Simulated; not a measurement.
Al16P: nudged elastic band (part 3 of 3)

Continued. System: Al16P (slab, 17 atoms in the cell). Method: DFT LDA, scalar-relativistic, plane waves, PAW, no spin polarisation; cutoff 420 eV, 2×3×1 k-mesh, Fermi–Dirac smearing of 0.05 eV. The input holds or restrains some coordinates. It belongs to a series of runs on one base structure; here: band between the two ends.

Geometry of the input (Å; fractional positions):
```
8.1000  0.0000  0.0000
0.0000  5.7276  0.0000
0.0000  0.0000  15.2957
Al 0.2500  0.2500  0.0654
Al 0.7500  0.2500  0.0654
Al 0.2500  0.7500  0.0654
Al 0.7500  0.7500  0.0654
Al 0.0006  0.0029  0.1491
Al 0.4993  0.0029  0.1490
Al 0.0009  0.4968  0.1492
Al 0.4991  0.4967  0.1491
Al 0.2499  0.2492  0.2468
Al 0.7501  0.2497  0.2335
Al 0.2500  0.7498  0.2518
Al 0.7499  0.7494  0.2304
Al -0.0143  0.0126  0.3267
Al 0.5143  0.0129  0.3266
Al -0.0138  0.4861  0.3267
Al 0.5138  0.4857  0.3266
P  0.7491  0.7485  0.3839
```

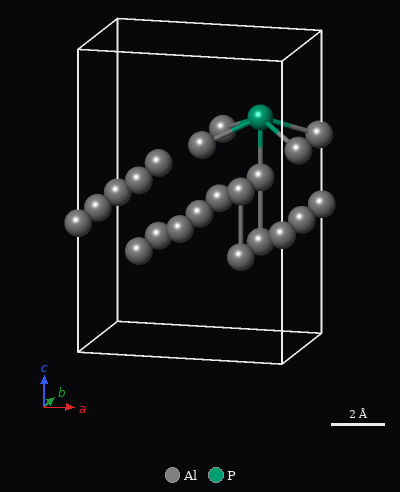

Fig. 1: The starting structure (ball-and-stick view of the cell of the calculation, with the vacuum cut short, seen slightly off an axis).

The last band as extended XYZ, continued
```
17
Lattice="8.1000 0.0000 0.0000 0.0000 5.7276 0.0000 0.0000 0.0000 15.2957" Properties=species:S:1:pos:R:3:forces:R:3 image=5 energy=-8926.27958
Al    2.0250    1.4319    1.0000    0.0005  -0.2047   0.2982
Al    6.0750    1.4319    1.0000    0.0028   0.0728  -0.4629
Al    2.0250    4.2957    1.0000   -0.0005   0.2107   0.0765
Al    6.0750    4.2957    1.0000    0.0018  -0.2084  -0.1294
Al   -0.0103   -0.0566    2.2496    0.0210  -0.0058   0.0200
Al    4.0607   -0.0564    2.2512   -0.0215  -0.0059   0.0205
Al   -0.0264    2.8456    2.2234    0.0247  -0.0004   0.0212
Al    4.0775    2.8460    2.2234   -0.0255   0.0003   0.0214
Al    2.0255    1.3874    3.7714   -0.0008  -0.0359   0.0566
Al    6.0757    1.4297    3.5356   -0.0006  -0.0931  -0.0055
Al    2.0265    4.1858    3.7134   -0.0007   0.0014   0.0396
Al    6.0756    4.2231    3.6280   -0.0008  -0.0442  -0.0849
Al   -0.0025   -0.1562    4.9373   -0.1144  -0.0368   0.0316
Al    4.0573   -0.1509    4.9396    0.1147  -0.0340   0.0320
Al   -0.0669    2.8296    4.9719   -0.0873  -0.0067   0.0109
Al    4.1161    2.8331    4.9710    0.0846  -0.0056   0.0097
P     6.0828    6.6802    5.8277    0.0023   0.3963   0.0444
17
Lattice="8.1000 0.0000 0.0000 0.0000 5.7276 0.0000 0.0000 0.0000 15.2957" Properties=species:S:1:pos:R:3:forces:R:3 image=6 energy=-8926.42138
Al    2.0250    1.4319    1.0000    0.0011  -0.0030   0.4392
Al    6.0750    1.4319    1.0000   -0.0001  -0.0018  -0.4260
Al    2.0250    4.2957    1.0000    0.0004   0.0018   0.2432
Al    6.0750    4.2957    1.0000   -0.0008  -0.0007  -0.2601
Al    0.0072   -0.0185    2.2826   -0.0014  -0.0034  -0.0016
Al    4.0429   -0.0189    2.2810    0.0012  -0.0027  -0.0008
Al    0.0052    2.8804    2.2805    0.0013   0.0017   0.0026
Al    4.0447    2.8805    2.2789   -0.0009   0.0015   0.0038
Al    2.0253    1.4307    3.8510   -0.0004  -0.0042   0.0024
Al    6.0741    1.4285    3.5242    0.0006   0.0010   0.0009
Al    2.0243    4.2911    3.7756    0.0012   0.0028   0.0026
Al    6.0758    4.2938    3.5720   -0.0003  -0.0041   0.0078
Al   -0.1116   -0.0797    4.9978   -0.0113  -0.0002  -0.0065
Al    4.1614   -0.0821    4.9962    0.0091   0.0019  -0.0064
Al   -0.1157    2.9360    4.9972   -0.0059   0.0024  -0.0057
Al    4.1657    2.9378    4.9956    0.0032   0.0011  -0.0059
P     6.0674    7.1510    5.8724    0.0031   0.0059   0.0106
```

Results in brief

| quantity | value |
| --- | --- |
| outcome | converged under the restraints of the input |
| highest image above the start | 0.453 eV |
| highest image above the end | 0.453 eV |
| electrons treated | 53 |
| wall time | 8.6 min |
| peak memory | 0.9 GiB |

Hardware used: one thread of Intel Xeon Platinum 8488C (Sapphire Rapids). The host was shared with other jobs. The program was a development build.
